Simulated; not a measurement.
# H_i (+1) in MgS (F-43m): what the highest mode of the displaced atoms depends on

Aim: to see which settings move the highest mode of the displaced atoms of H_i in MgS (F-43m) at charge +1, by how much and at what price.

Plane-wave PAW DFT in the unnamed code at the zone centre of each supercell. After a relaxation a few atoms at the defect (those nearest to its light atom or its centre) are displaced, the others held, and the harmonic modes are solved. Times come from shared hosts of several kinds and count the displaced-atom runs alone. These are calculated values, not measurements.

The space group named is that of the starting entry; the relaxed host can have a higher one. Starting site of the defect: 4-fold void. In the base set-up the atom that carries the highest mode (H) ends with S at 1.37, Mg at 2.64, Mg at 2.64, Mg at 2.65, S at 2.77, S at 2.77 and S at 2.77 Å as nearest neighbours. The structures are local minima reached from one kind of start; other sites or distortions can lie lower, and none is compared here.

### 1. Size of the cell

Images of the defect overlap, and the zone centre samples the host's bands coarsely; both fade as cells grow, though unevenly, since the sampling depends on the cell's shape. All at PBEsol, 420 eV.

```csv
host atoms (repeat),highest modes (cm⁻¹),highest lies on,atoms displaced,wall time × threads,note
32 (9.8 Å),"2404, 379, 378","H33, share 0.97",5,41 s × 4,
54 (12.0 Å),"2459, 377, 377","H55, share 0.97",5,83 s × 4,
64 (11.3 Å),"2402, 369, 369","H65, share 0.97",5,2.8 min × 4,
90 (12.0 Å),"2374, 405, 401","H91, share 0.97",6,3.3 min × 4,"unlike the base (H has S 1.38, Mg 2.46, S 2.59, Mg 2.73, Mg 2.73, S 2.91, S 2.92 Å)"
```

Over cells of 32 to 64 atoms the highest mode of the displaced atoms lies between 2402 and 2459 cm⁻¹, ends at 2402 and is still moving by 57 cm⁻¹ between the last two steps. It doesn't move in one direction.

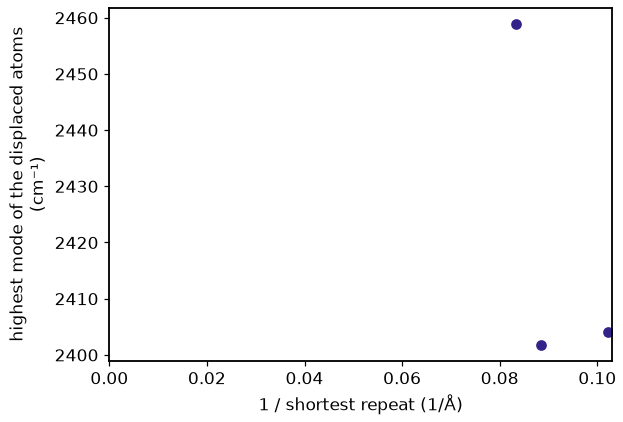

The highest mode of the displaced atoms against the inverse repeat of the cell.

### 2. Plane-wave cutoff

The host’s cell is kept, and all else is run anew at each cutoff; differences of energies settle sooner than total energies. 54 host atoms, PBEsol.

```csv
cutoff (eV),highest modes (cm⁻¹),highest lies on,atoms displaced,wall time × threads,note
420,"2459, 377, 377","H55, share 0.97",5,83 s × 4,
520,"2460, 376 (2), 310 (2)","H55, share 0.97",5,2.4 min × 4,
700,"2460, 377, 376","H55, share 0.97",5,2.6 min × 4,
```

Against the cutoff it is within about 10 cm⁻¹ of the last value from 420 eV on. The lowest cutoff compared, 420 eV, is off by 2 cm⁻¹.

### 3. Functional

Each functional has its own host cell and relaxed structures. 54 host atoms. r2SCAN runs at 500 eV.

```csv
functional,highest modes (cm⁻¹),highest lies on,atoms displaced,wall time × threads,note
PBEsol,"2459, 377, 377","H55, share 0.97",5,83 s × 4,
r2SCAN,"2590, 386 (2), 316 (2)","H55, share 0.97",5,3.4 min × 4,grid coarser than the program advises
```

The functionals span 131 cm⁻¹, from PBEsol (2459) to r2SCAN (2590).

### 4. Number of displaced atoms

A local mode needs only the atoms that take part in it. 54 host atoms, PBEsol.

```csv
asked for,highest modes (cm⁻¹),highest lies on,atoms displaced,wall time × threads,note
1,"2423, 337, 337","H55, share 1.00",1,25 s × 4,
2,"2459, 337, 337","H55, share 0.97",2,46 s × 4,
4,"2459, 376, 359","H55, share 0.97",4,89 s × 4,
5,"2459, 377, 377","H55, share 0.97",5,83 s × 4,
8,"2459, 383 (2), 349","H55, share 0.97",8,2.9 min × 4,
14,"2459, 395, 390","H55, share 0.97",14,5.1 min × 4,
```

Against the number of displaced atoms the highest mode is within about 10 cm⁻¹ of the last value from 2 atoms on. The lower modes can settle later.

### 5. What came out

| Item | Value |
| --- | --- |
| highest mode of the displaced atoms, largest cell compared (64 atoms, PBEsol) | 2402 cm⁻¹ |
| spread over the cutoffs, unmarked rows | 2 cm⁻¹ |
| spread over these functionals, unmarked rows | 131 cm⁻¹ |

In words: Among the unmarked rows shown, the highest mode of the displaced atoms spans, largest first: the local or semilocal functional (131 cm⁻¹), the cell (size and shape) (57 cm⁻¹), the number of displaced atoms (36 cm⁻¹) and the cutoff (2 cm⁻¹). Each range rests on a few rows, one of which can set it, so near ranges are not ranked by this. With the marked rows counted, the ranges are: size of the cell 85 cm⁻¹; the order can then change. Harmonic modes with the far atoms held; a number in brackets behind a mode counts modes that lie together (within 0.3 cm⁻¹, 1.3 in Quantum ESPRESSO). The modes aren't set against the host's spectrum here; a mode inside it is discrete only because the far atoms are held. Rows marked as unlike the base differ from it in neighbours, bond lengths or modes: another site, or the same one much changed. They are left out of the comparisons, so the ranges can understate what a setting does, and which structure lies lower wasn't compared. The number of displaced atoms differs between some rows, which moves the lower modes more than the highest. 5 more set-ups of this series ran and are not shown (cell of 128 atoms, cutoff 280, cutoff 340, functional lda, program GBRV 1.5 PBEsol): failed, did not pass the tests of state used here, repeated a row, stood alone in its kind, or finished and is held back. With them the ranges can be wider and the order can change.

Wall times in the study that this comes from, which may hold more runs than are used here (unnamed code), on shared hosts:

| run | level | formula | atoms | charge | k-mesh | cutoff | hardware | runs | wall time |
| --- | --- | --- | --- | --- | --- | --- | --- | --- | --- |
| SCF | PBEsol | MgS | 2 to 54 | 0 | 1×1×1 to 9×9×9 | 420 eV to 700 eV | 4 threads of Intel Xeon 6975P-C (Granite Rapids) | 4 | 0.28 to 3.8 s each |
| relaxation of atoms | PBEsol | Mg27HS27 | 55 | +1 | 1×1×1 | 420 eV to 700 eV | 4 threads of Intel Xeon 6975P-C (Granite Rapids) | 2 | 50 s to 1.8 min each |
| SCF and bands | PBEsol | MgS | 2 | 0 | 3×3×3 to 6×6×6 | 420 eV to 700 eV | 4 threads of Intel Xeon 6975P-C (Granite Rapids) | 4 | 0.65 to 1.6 s each |
| SCF, from a saved state | PBEsol | Mg27HS27 | 55 | +1 | 2×2×2 | 420 eV to 700 eV | 4 threads of Intel Xeon 6975P-C (Granite Rapids) | 2 | 36 to 75 s each |
| SCF, from a saved state | PBEsol, spin-polarised | Mg27HS27 | 55 | 0 | 2×2×2 | 420 eV to 700 eV | 4 threads of Intel Xeon 6975P-C (Granite Rapids) | 2 | 66 s to 3.1 min each |
| place-levels (post-processing) | PBEsol | Mg27HS27 | 55 | 0 | – | – | 4 threads of Intel Xeon 6975P-C (Granite Rapids) | 4 | 0.03 to 0.09 s each |
| phonons of some atoms, from a saved state | PBEsol | Mg27HS27 | 55 | +1 | 1×1×1 | 420 eV to 700 eV | 4 threads of Intel Xeon 6975P-C (Granite Rapids) | 2 | 83 s to 2.6 min each |
| cell relaxation | PBEsol | MgS | 2 | 0 | 9×9×9 | 420 eV | 4 threads of Arm Neoverse V2 | 1 | 0.83 s |
| DFPT phonons | PBEsol | MgS | 2 | 0 | 7×7×7 | 420 eV | 4 threads of Arm Neoverse V2 | 1 | 7.7 s |
| SCF | PBEsol | MgS | 2 to 32 | 0 | 1×1×1 to 9×9×9 | 420 eV | 4 threads of Arm Neoverse V2 | 2 | 0.45 to 1.4 s each |
| relaxation of atoms | PBEsol | Mg27HS27; Mg32HS32 | 55 to 65 | +1 | 1×1×1 | 420 eV to 520 eV | 4 threads of Intel Xeon Platinum 8488C (Sapphire Rapids) | 3 | 68 s to 2.2 min each |
| SCF and bands | PBEsol | MgS | 2 to 8 | 0 | 2×2×2 to 6×6×6 | 420 eV to 520 eV | 4 threads of Intel Xeon Platinum 8488C (Sapphire Rapids) | 5 | 0.82 to 4.4 s each |
| SCF, from a saved state | PBEsol | Mg27HS27; Mg32HS32 | 55 to 65 | +1 | 1×1×1 to 2×2×2 | 420 eV to 520 eV | 4 threads of Intel Xeon Platinum 8488C (Sapphire Rapids) | 3 | 6.1 to 72 s each |
| SCF, from a saved state | PBEsol, spin-polarised | Mg27HS27; Mg32HS32 | 55 to 65 | 0 | 1×1×1 to 2×2×2 | 420 eV to 520 eV | 4 threads of Intel Xeon Platinum 8488C (Sapphire Rapids) | 3 | 18 s to 2.4 min each |
| place-levels (post-processing) | PBEsol | Mg27HS27; Mg32HS32 | 55 to 65 | 0 | – | – | 4 threads of Intel Xeon Platinum 8488C (Sapphire Rapids) | 4 | 0.05 to 0.12 s each |
| phonons of some atoms, from a saved state | PBEsol | Mg27HS27; Mg32HS32 | 55 to 65 | +1 | 1×1×1 | 420 eV to 520 eV | 4 threads of Intel Xeon Platinum 8488C (Sapphire Rapids) | 7 | 25 s to 5.1 min each |
| write-host-input (post-processing) | PBEsol | MgS | 2 | 0 | – | – | 4 threads of Intel Xeon 6975P-C (Granite Rapids) | 2 | 0.21 to 0.25 s each |
| DFPT phonons | PBEsol | MgS | 2 | 0 | 7×7×7 | 420 eV | 4 threads of Intel Xeon 6975P-C (Granite Rapids) | 1 | 4.6 s |
| SCF | PBEsol | MgS | 2 to 64 | 0 | 1×1×1 to 9×9×9 | 420 eV to 520 eV | 4 threads of Intel Xeon Platinum 8488C (Sapphire Rapids) | 5 | 0.42 to 4.3 s each |
| write-host-input (post-processing) | PBEsol | MgS | 2 | 0 | – | – | 4 threads of Intel Xeon Platinum 8488C (Sapphire Rapids) | 3 | 0.28 to 0.33 s each |
| relaxation of atoms | PBEsol | Mg16HS16 | 33 | +1 | 1×1×1 | 420 eV | 4 threads of AMD EPYC 9R14 (Zen 4) | 1 | 30 s |
| SCF | PBEsol | MgS | 32 | 0 | 1×1×1 to 2×2×2 | 420 eV | 4 threads of AMD EPYC 9R14 (Zen 4) | 2 | 2.5 to 6.9 s each |
| SCF and bands | PBEsol | MgS | 2 | 0 | 9×9×9 | 420 eV | 4 threads of AMD EPYC 9R14 (Zen 4) | 2 | 1 s each |
| SCF, from a saved state | PBEsol | Mg16HS16 | 33 | +1 | 2×2×2 | 420 eV | 4 threads of AMD EPYC 9R14 (Zen 4) | 1 | 14 s |
| SCF, from a saved state | PBEsol, spin-polarised | Mg16HS16 | 33 | 0 | 2×2×2 | 420 eV | 4 threads of AMD EPYC 9R14 (Zen 4) | 1 | 30 s |
| write-host-input (post-processing) | PBEsol | MgS | 2 | 0 | – | – | 4 threads of AMD EPYC 9R14 (Zen 4) | 1 | 0.24 s |
| place-levels (post-processing) | PBEsol | Mg16HS16 | 33 | 0 | – | – | 4 threads of AMD EPYC 9R14 (Zen 4) | 2 | 0.07 to 0.12 s each |
| phonons of some atoms, from a saved state | PBEsol | Mg16HS16 | 33 | +1 | 1×1×1 | 420 eV | 4 threads of AMD EPYC 9R14 (Zen 4) | 1 | 41 s |
| SCF | r2SCAN | MgS | 2 to 54 | 0 | 1×1×1 to 9×9×9 | 500 eV | 4 threads of Intel Xeon Platinum 8488C (Sapphire Rapids) | 2 | 0.65 to 4.8 s each |
| relaxation of atoms | r2SCAN | Mg27HS27 | 55 | +1 | 1×1×1 | 500 eV | 4 threads of Intel Xeon Platinum 8488C (Sapphire Rapids) | 1 | 2.7 min |
| write-host-input (post-processing) | r2SCAN | MgS | 2 | 0 | – | – | 4 threads of Intel Xeon Platinum 8488C (Sapphire Rapids) | 2 | 0.32 to 0.53 s each |
| SCF and bands | r2SCAN | MgS | 2 | 0 | 3×3×3 to 6×6×6 | 500 eV | 4 threads of Intel Xeon Platinum 8488C (Sapphire Rapids) | 2 | 1.7 to 2.5 s each |
| SCF, from a saved state | r2SCAN | Mg27HS27 | 55 | +1 | 2×2×2 | 500 eV | 4 threads of Intel Xeon Platinum 8488C (Sapphire Rapids) | 1 | 92 s |
| SCF, from a saved state | r2SCAN, spin-polarised | Mg27HS27 | 55 | 0 | 2×2×2 | 500 eV | 4 threads of Intel Xeon Platinum 8488C (Sapphire Rapids) | 1 | 4.5 min |
| place-levels (post-processing) | r2SCAN | Mg27HS27 | 55 | 0 | – | – | 4 threads of Intel Xeon Platinum 8488C (Sapphire Rapids) | 2 | 0.05 to 0.14 s each |
| DFPT phonons | PBEsol | MgS | 2 | 0 | 7×7×7 | 420 eV | 4 threads of Intel Xeon Platinum 8488C (Sapphire Rapids) | 1 | 6.4 s |
| phonons of some atoms, from a saved state | r2SCAN | Mg27HS27 | 55 | +1 | 1×1×1 | 500 eV | 4 threads of Intel Xeon Platinum 8488C (Sapphire Rapids) | 1 | 3.4 min |
| cell relaxation | r2SCAN | MgS | 2 | 0 | 9×9×9 | 500 eV | 4 threads of Arm Neoverse V1 | 1 | 3.1 s |
| relaxation of atoms | PBEsol | Mg45HS45 | 91 | +1 | 1×1×1 | 420 eV | 4 threads of AMD EPYC 9R45 (Zen 5) | 1 | 1.8 min |
| write-host-input (post-processing) | PBEsol | MgS | 2 | 0 | – | – | 4 threads of AMD EPYC 9R45 (Zen 5) | 2 | 0.17 to 0.19 s each |
| relaxation of atoms and bands | PBEsol | MgS | 2 | 0 | 3×3×5 | 420 eV | 4 threads of AMD EPYC 9R45 (Zen 5) | 1 | 1.2 s |
| SCF | PBEsol | MgS | 2 to 90 | 0 | 1×1×1 to 9×9×9 | 420 eV | 4 threads of Intel Xeon Platinum 8375C at 2.90GHz (Ice Lake) | 2 | 0.48 to 8.5 s each |
| SCF, from a saved state | PBEsol | Mg45HS45 | 91 | +1 | 2×2×2 | 420 eV | 4 threads of AMD EPYC 9R45 (Zen 5) | 1 | 87 s |
| SCF, from a saved state | PBEsol, spin-polarised | Mg45HS45 | 91 | 0 | 2×2×2 | 420 eV | 4 threads of AMD EPYC 9R45 (Zen 5) | 1 | 5 min |
| SCF and bands | PBEsol | MgS | 2 | 0 | 6×6×10 | 420 eV | 4 threads of AMD EPYC 9R45 (Zen 5) | 1 | 1.4 s |
| place-levels (post-processing) | PBEsol | Mg45HS45 | 91 | 0 | – | – | 4 threads of AMD EPYC 9R45 (Zen 5) | 2 | 0.04 to 0.11 s each |
| phonons of some atoms, from a saved state | PBEsol | Mg45HS45 | 91 | +1 | 1×1×1 | 420 eV | 4 threads of AMD EPYC 9R45 (Zen 5) | 1 | 3.3 min |

Each time is that of one step. Some steps read the files of earlier runs, which need not all be listed here.

[Logs are printed without paths, hosts, clocks, repeated set-up lines and the standing remarks that a program may print on its own settings, such as how far it seeks lower states.]

[Hosts, paths, dates, database ids (printed as entryN), source tags and the programs' standing remarks are cut or masked in the printed files.]
